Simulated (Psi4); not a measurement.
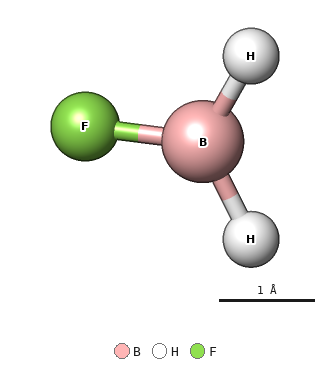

**Figure 1.** The structure as given in the input (ball-and-stick view, seen at a tilt). Bond lengths as drawn: B–F 1.31 Å and B–H 1.17 Å.

Run report: BH$_{2}$F, single-point calculation

The run: single-point calculation of BH$_{2}$F. Method and program: SCS-DLPNO-MP2/cc-pCVTZ, RHF (Psi4 1.11).

The geometry comes from this level: GFN2-xTB.

### The program's output
```
Psi4 1.11 release

   => Loading Basis Set <=

    Name: CC-PCVTZ
    Role: ORBITAL
    Keyword: BASIS

         ---------------------------------------------------------
                                   SCF
                              RHF Reference
                        1 Threads,   1525 MiB Core
         ---------------------------------------------------------

  ==> Geometry <==

    Molecular point group: c1
    Full point group: C1

    Geometry (in Angstrom), charge = 0, multiplicity = 1:

       Center              X                  Y                   Z               Mass
    ------------   -----------------  -----------------  -----------------  -----------------
         B           -0.002057161514     0.658193967043     0.339950453057    11.009305360000
         H           -0.002057161514     0.658193967043     1.511433453057     1.007825032230
         H           -0.002057161514     1.613528321500    -0.338047021153     1.007825032230
         F            0.001410352059    -0.501924128901    -0.259242133212    18.998403162730

  Running in c1 symmetry.

  Rotational constants: A =      7.72019  B =      1.09471  C =      0.95876 [cm^-1]
  Rotational constants: A = 231445.39498  B =  32818.43651  C =  28742.78529 [MHz]
  Nuclear repulsion =   27.508340644648172

  Charge       = 0
  Multiplicity = 1
  Electrons    = 16
  Nalpha       = 8
  Nbeta        = 8

  ==> Algorithm <==

  SCF Algorithm Type is DF.
  DIIS enabled.
  MOM disabled.
  Fractional occupation disabled.
  Guess Type is SAD.
  Energy threshold   = 1.00e-08
  Density threshold  = 1.00e-08
  Integral threshold = 1.00e-12

  ==> Primary Basis <==

  Basis Set: CC-PCVTZ
    Blend: CC-PCVTZ
    Number of shells: 42
    Number of basis functions: 114
    Number of Cartesian functions: 128
    Spherical Harmonics?: true
    Max angular momentum: 3

   => Loading Basis Set <=

    Name: (CC-PCVTZ AUX)
    Role: JKFIT
    Keyword: DF_BASIS_SCF

  ==> Integral Setup <==

  DFHelper Memory: AOs need 0.021 GiB; user supplied 1.118 GiB.
  SCF_SUBTYPE=INCORE selected. In-core MEM_DF algorithm will be used.
  Using in-core AOs.

  ==> MemDFJK: Density-Fitted J/K Matrices <==

    J tasked:                   Yes
    K tasked:                   Yes
    wK tasked:                   No
    Memory [MiB]:              1144
    Algorithm:                 Core
    Schwarz Cutoff:           1E-12
    Mask sparsity (%):       1.9391
    Fitting Condition:        1E-10

   => Auxiliary Basis Set <=

  Basis Set: (CC-PCVTZ AUX)
    Blend: DEF2-UNIVERSAL-JKFIT
    Number of shells: 62
    Number of basis functions: 188
    Number of Cartesian functions: 222
    Spherical Harmonics?: true
    Max angular momentum: 4

  Minimum eigenvalue in the overlap matrix is 1.3252486740E-03.
  Reciprocal condition number of the overlap matrix is 2.4856501542E-04.
    Using symmetric orthogonalization.

  ==> Pre-Iterations <==

  SCF Guess: Superposition of Atomic Densities via on-the-fly atomic UHF (no occupation information).

   -------------------------
    Irrep   Nso     Nmo
   -------------------------
     A        114     114
   -------------------------
    Total     114     114
   -------------------------

  ==> Iterations <==

                           Total Energy        Delta E     RMS |[F,P]|

   @DF-RHF iter SAD:  -124.56394796408151   -1.24564e+02   0.00000e+00
   @DF-RHF iter   1:  -125.35164731890688   -7.87699e-01   2.23586e-03 ADIIS/DIIS
   @DF-RHF iter   2:  -125.36670014233766   -1.50528e-02   1.44733e-03 ADIIS/DIIS/DAMP=10%
   @DF-RHF iter   3:  -125.34115652233382    2.55436e-02   1.27425e-04 ADIIS/DIIS/DAMP=10%
   @DF-RHF iter   4:  -125.37273751360304   -3.15810e-02   7.50293e-05 DIIS/DAMP=10%
   @DF-RHF iter   5:  -125.37175836487698    9.79149e-04   5.91156e-06 DIIS/DAMP=10%
   @DF-RHF iter   6:  -125.37373986487643   -1.98150e-03   2.21169e-06 DIIS/DAMP=10%
   @DF-RHF iter   7:  -125.37364882389902    9.10410e-05   8.32176e-07 DIIS/DAMP=10%
   @DF-RHF iter   8:  -125.37364854241726    2.81482e-07   2.48676e-07 DIIS/DAMP=10%
   @DF-RHF iter   9:  -125.37367797402007   -2.94316e-05   3.12287e-08 DIIS/DAMP=10%
   @DF-RHF iter  10:  -125.37367343727776    4.53674e-06   1.19748e-08 DIIS/DAMP=10%
   @DF-RHF iter  11:  -125.37367346526123   -2.79835e-08   4.11347e-09 DIIS/DAMP=10%
   @DF-RHF iter  12:  -125.37367346917206   -3.91083e-09   7.82188e-10 DIIS/DAMP=10%
  Energy and wave function converged.

  ==> Post-Iterations <==

    Orbital Energies [Eh]
    ---------------------

    Doubly Occupied:

       1A    -26.305849     2A     -7.656867     3A     -1.623332
       4A     -0.796818     5A     -0.709878     6A     -0.676555
       7A     -0.631915     8A     -0.490876

    Virtual:

       9A      0.089301    10A      0.181576    11A      0.224242
      12A      0.234094    13A      0.276288    14A      0.293249
      15A      0.333805    16A      0.488714    17A      0.505796
      18A      0.563133    19A      0.618252    20A      0.642590
      21A      0.691537    22A      0.771968    23A      0.853482
      24A      1.070093    25A      1.072892    26A      1.098730
      27A      1.104898    28A      1.138573    29A      1.206826
      30A      1.299896    31A      1.302844    32A      1.412420
      33A      1.473847    34A      1.482232    35A      1.653855
      36A      1.711166    37A      1.915905    38A      1.922888
      39A      1.955164    40A      2.013297    41A      2.072013
      42A      2.091145    43A      2.135085    44A      2.146576
      45A      2.244977    46A      2.436368    47A      2.524013
      48A      2.569227    49A      2.703874    50A      2.800041
      51A      2.946195    52A      2.964035    53A      3.249994
      54A      3.283330    55A      3.377996    56A      3.445864
      57A      3.690939    58A      3.856422    59A      3.886768
      60A      4.018889    61A      4.214403    62A      4.245665
      63A      4.329544    64A      4.374145    65A      4.550634
      66A      4.661790    67A      4.679409    68A      4.756761
      69A      4.992449    70A      5.120904    71A      5.137261
      72A      5.157094    73A      5.317162    74A      5.928735
      75A      5.970570    76A      6.929210    77A      7.403019
      78A      7.403968    79A      7.529328    80A      7.544020
      81A      7.608371    82A      7.714471    83A      7.845354
      84A      8.981615    85A      9.051668    86A      9.395575
      87A      9.486329    88A      9.559108    89A     10.569653
      90A     11.535438    91A     12.072569    92A     12.182356
      93A     32.075721    94A     32.268960    95A     32.803317
      96A     35.137834    97A     37.435070    98A     37.437050
      99A     37.541147   100A     37.543784   101A     37.583938
     102A     53.198202   103A     53.217220   104A     53.335939
     105A     53.377859   106A     53.394862   107A     56.105248
     108A     56.970544   109A     57.049515   110A     60.164948
     111A    170.722499   112A    170.856639   113A    171.272215
     114A    183.174075

    Final Occupation by Irrep:
              A
    DOCC [     8 ]
    NA   [     8 ]
    NB   [     8 ]

  @DF-RHF Final Energy:  -125.37367346917206

   => Energetics <=

    Nuclear Repulsion Energy =             27.5083406446481717
    One-Electron Energy =                -227.9798479076950741
    Two-Electron Energy =                  75.0978337938748410
    Total Energy =                       -125.3736734691720613

Computation Completed

Properties will be evaluated at   0.000000,   0.000000,   0.000000 [a0]

Properties computed using the SCF density matrix

 Multipole Moments:

 ------------------------------------------------------------------------------------
     Multipole            Electronic (a.u.)      Nuclear  (a.u.)        Total (a.u.)
 ------------------------------------------------------------------------------------

 L = 1.  Multiply by 2.5417464519 to convert [e a0] to [Debye]
 Dipole X            :          0.0011889           -0.0032257           -0.0020368
 Dipole Y            :         -1.6345230            1.9754724            0.3409494
 Dipole Z            :         -0.8443148            1.0203756            0.1760608
 Magnitude           :                                                    0.3837291

 ------------------------------------------------------------------------------------

	total time  =          1 seconds =       0.02 minutes

  //>>>>>>>>>>>>>>>>>>>>>>>>>>>>>>>>>>>//
  //             DLPNO-MP2             //
  //<<<<<<<<<<<<<<<<<<<<<<<<<<<<<<<<<<<//

   => Loading Basis Set <=

    Name: (CC-PCVTZ AUX)
    Role: RIFIT
    Keyword: DF_BASIS_MP2

   --------------------------------------------
                     DLPNO-MP2
   --------------------------------------------

  DLPNO convergence set to NORMAL.

  Detailed DLPNO thresholds and cutoffs:
    T_CUT_DO     = 1.000e-02
    T_CUT_PNO    = 1.000e-08
    T_CUT_DO_IJ  = 1.000e-05
    T_CUT_PRE    = 1.000e-06
    T_CUT_DO_PRE = 3.000e-02
    T_CUT_MKN    = 1.000e-03
    T_CUT_CLMO   = 1.000e-04
    T_CUT_CPAO   = 1.000e-04
    S_CUT        = 1.000e-08
    F_CUT        = 1.000e-05

  ==> Boys Localizer <==

    Convergence =   1.000E-12
    Maxiter     =        1000

    Iteration                   Metric       Residual
    @Boys    0   1.1382204632187909E+01              -
    @Boys    1   2.0427977610049851E+01   7.947294E-01
    @Boys    2   2.1996140826729771E+01   7.676547E-02
    @Boys    3   2.2006924453745413E+01   4.902509E-04
    @Boys    4   2.2013760807173199E+01   3.106456E-04
    @Boys    5   2.2029814321770669E+01   7.292491E-04
    @Boys    6   2.2070298674049109E+01   1.837707E-03
    @Boys    7   2.2101507388391806E+01   1.414059E-03
    @Boys    8   2.2124180772549231E+01   1.025875E-03
    @Boys    9   2.2137194787183461E+01   5.882258E-04
    @Boys   10   2.2143769423400595E+01   2.969950E-04
    @Boys   11   2.2145215883785308E+01   6.532133E-05
    @Boys   12   2.2146051814246064E+01   3.774768E-05
    @Boys   13   2.2146259560254094E+01   9.380724E-06
    @Boys   14   2.2146369471785974E+01   4.962984E-06
    @Boys   15   2.2146400649133561E+01   1.407786E-06
    @Boys   16   2.2146417421791760E+01   7.573537E-07
    @Boys   17   2.2146420529917606E+01   1.403444E-07
    @Boys   18   2.2146422229717832E+01   7.675282E-08
    @Boys   19   2.2146422784998080E+01   2.507314E-08
    @Boys   20   2.2146423094087091E+01   1.395661E-08
    @Boys   21   2.2146423238956487E+01   6.541435E-09
    @Boys   22   2.2146423295292145E+01   2.543781E-09
    @Boys   23   2.2146423323302763E+01   1.264792E-09
    @Boys   24   2.2146423338979382E+01   7.078623E-10
    @Boys   25   2.2146423353145249E+01   6.396458E-10
    @Boys   26   2.2146423360390557E+01   3.271548E-10
    @Boys   27   2.2146423363740489E+01   1.512629E-10
    @Boys   28   2.2146423367674430E+01   1.776333E-10
    @Boys   29   2.2146423369535611E+01   8.403982E-11
    @Boys   30   2.2146423371153055E+01   7.303409E-11
    @Boys   31   2.2146423372425765E+01   5.746797E-11
    @Boys   32   2.2146423373174834E+01   3.382345E-11
    @Boys   33   2.2146423373642740E+01   2.112786E-11
    @Boys   34   2.2146423374078271E+01   1.966596E-11
    @Boys   35   2.2146423374465755E+01   1.749645E-11
    @Boys   36   2.2146423374894752E+01   1.937095E-11
    @Boys   37   2.2146423375050009E+01   7.010484E-12
    @Boys   38   2.2146423375267982E+01   9.842366E-12
    @Boys   39   2.2146423375347581E+01   3.594194E-12
    @Boys   40   2.2146423375462042E+01   5.168389E-12
    @Boys   41   2.2146423375514352E+01   2.362014E-12
    @Boys   42   2.2146423375561611E+01   2.133897E-12
    @Boys   43   2.2146423375589766E+01   1.271323E-12
    @Boys   44   2.2146423375609697E+01   8.999523E-13

    Boys Localizer converged.

  ==> Forming Local MO Domains <==

    Auxiliary BFs per Local MO:
      Average =  281 AUX BFs (2 atoms)
      Min     =  141 AUX BFs (1 atoms)
      Max     =  394 AUX BFs (4 atoms)

    Projected AOs per Local MO:
      Average =  114 PAOs (4 atoms)
      Min     =  114 PAOs (4 atoms)
      Max     =  114 PAOs (4 atoms)

    Local MOs per Local MO:
      Average =    8 LMOs
      Min     =    8 LMOs
      Max     =    8 LMOs

    Screened 0 of 64 LMO pairs (0.00 %)
             0 pairs met overlap criteria
             8 pairs met energy criteria

    Screened LMO pair energy =  0.000000000000

  ==> Merging LMO Domains into LMO Pair Domains <==

    Auxiliary BFs per Local MO pair:
      Average =  336 AUX BFs (3 atoms)
      Min     =  141 AUX BFs (1 atoms)
      Max     =  394 AUX BFs (4 atoms)

    Local MOs per Local MO pair:
      Average =    8 LMOs
      Min     =    8 LMOs
      Max     =    8 LMOs

    Projected AOs per Local MO pair:
      Average =  114 PAOs (4 atoms)
      Min     =  114 PAOs (4 atoms)
      Max     =  114 PAOs (4 atoms)

    Coefficient sparsity in AO -> LMO transform:   0.00 %
    Coefficient sparsity in AO -> PAO transform:   0.00 %
    Coefficient sparsity in combined transforms:   0.00 %

    Storing transformed LMO/PAO integrals in sparse format.
    Required memory: 0.003 GiB (0.00 % reduction from dense format)

  ==> Transforming 3-Index Integrals to LMO/PAO basis <==

  ==> Forming Pair Natural Orbitals <==

    Natural Orbitals per Local MO pair:
      Avg:  54 NOs
      Min:  18 NOs
      Max:  65 NOs

    PNO truncation energy = -0.000057528295

  ==> Local MP2 <==

    E_CONVERGENCE = 1.00e-06
    R_CONVERGENCE = 1.00e-06

                     Corr. Energy    Delta E     Max R
  @LMP2 iter   0:  -0.455654066527 -4.557e-01  1.909e-03
  @LMP2 iter   1:  -0.461666297600 -6.012e-03  4.563e-04
  @LMP2 iter   2:  -0.462153711387 -4.874e-04  1.603e-04
  @LMP2 iter   3:  -0.462204111573 -5.040e-05  2.804e-05
  @LMP2 iter   4:  -0.462206326584 -2.215e-06  6.423e-06
  @LMP2 iter   5:  -0.462206456757 -1.302e-07  1.638e-06
  @LMP2 iter   6:  -0.462206465553 -8.796e-09  3.203e-07

  Total DLPNO-MP2 Correlation Energy:  -0.462263993848
    MP2 Correlation Energy:            -0.462206465553
    LMO Truncation Correction:          0.000000000000
    PNO Truncation Correction:         -0.000057528295

	total time  =          1 seconds =       0.02 minutes

  Variable Map:
  ----------------------------------------------------------------------------
  "CURRENT CORRELATION ENERGY"           =>      -0.472750427087
  "CURRENT ENERGY"                       =>    -125.846423896259
  "CURRENT REFERENCE ENERGY"             =>    -125.373673469172
  "CUSTOM SCS-MP2 CORRELATION ENERGY"    =>      -0.472750427087
  "CUSTOM SCS-MP2 TOTAL ENERGY"          =>    -125.846423896259
  "DD SOLVATION ENERGY"                  =>       0.000000000000
  "HF KINETIC ENERGY"                    =>     125.405203976835
  "HF POTENTIAL ENERGY"                  =>    -250.778877446007
  "HF TOTAL ENERGY"                      =>    -125.373673469172
  "HF VIRIAL RATIO"                      =>       1.999748570979
  "MP2 CORRELATION ENERGY"               =>      -0.462263993848
  "MP2 DOUBLES ENERGY"                   =>      -0.462263993848
  "MP2 OPPOSITE-SPIN CORRELATION ENERGY" =>      -0.367684690727
  "MP2 SAME-SPIN CORRELATION ENERGY"     =>      -0.094586394644
  "MP2 SINGLES ENERGY"                   =>       0.000000000000
  "MP2 TOTAL ENERGY"                     =>    -125.835937463020
  "NUCLEAR REPULSION ENERGY"             =>      27.508340644648
  "ONE-ELECTRON ENERGY"                  =>    -227.979847907695
  "PCM POLARIZATION ENERGY"              =>       0.000000000000
  "PE ENERGY"                            =>       0.000000000000
  "SCF ITERATION ENERGY"                 =>    -125.373673469172
  "SCF ITERATIONS"                       =>      12.000000000000
  "SCF TOTAL ENERGY"                     =>    -125.373673469172
  "SCS-MP2 CORRELATION ENERGY"           =>      -0.472750427087
  "SCS-MP2 TOTAL ENERGY"                 =>    -125.846423896259
  "TWO-ELECTRON ENERGY"                  =>      75.097833793875

  Array Variable Map:
  ----------------------------------------------------------------------------
  "CURRENT DIPOLE"                       =>      -0.002036829021 ... 0.176060760065 1 by 3
  "SCF DIPOLE"                           =>      -0.002036829021 ... 0.176060760065 1 by 3
  "SCF TOTAL ENERGIES"                   =>    -124.563947964082 ... -125.373673469172 1 by 13

    Psi4 run time: 0:00:01.61
```

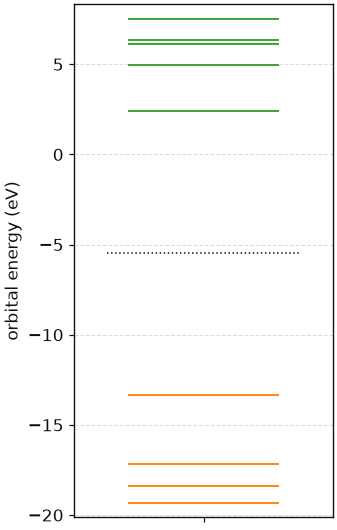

**Figure 2.** Orbital energies near the frontier (SCF reference); the dotted line parts filled from empty levels, and levels within 0.02 eV of each other stand side by side. Highest filled −13.36 eV, lowest empty 2.43 eV, 15.79 eV apart.

This output came from the following input.

### Input (job.dat)
```
memory 1.6 GB

molecule geom {
  0 1
  B
  H 1 r2
  H 1 r3 2 a3
  F 1 r4 3 a4 2 d4

  r2 = 1.171483
  r3 = 1.171471
  a3 = 125.36319
  r4 = 1.305725
  a4 = 117.32068
  d4 = -179.82874
  units angstrom
  symmetry c1
}

set scf_type df
set pno_convergence normal
set damping_percentage 10
set maxiter 60

energy('scs-dlpno-mp2/cc-pCVTZ')
print_variables()
```

Launched with:
```bash
psi4 -n 1 job.dat job.out
```

### Summary

- outcome: converged
- total energy: −125.846424 hartree
- SCF energy: −125.373673 hartree
- MP2 energy: −125.835937 hartree
- correlation energy: −0.472750 hartree
- basis functions: 114
- HOMO of the SCF reference: −13.36 eV
- LUMO of the SCF reference: 2.43 eV
- hardware: 1 thread of Intel Xeon (Granite Rapids), 128 GiB of memory available, shared host
- wall time: 2.8 s
- peak memory: 0.24 GiB

### Remarks

Settings chosen away from the usual ones: damping_percentage set to 10.
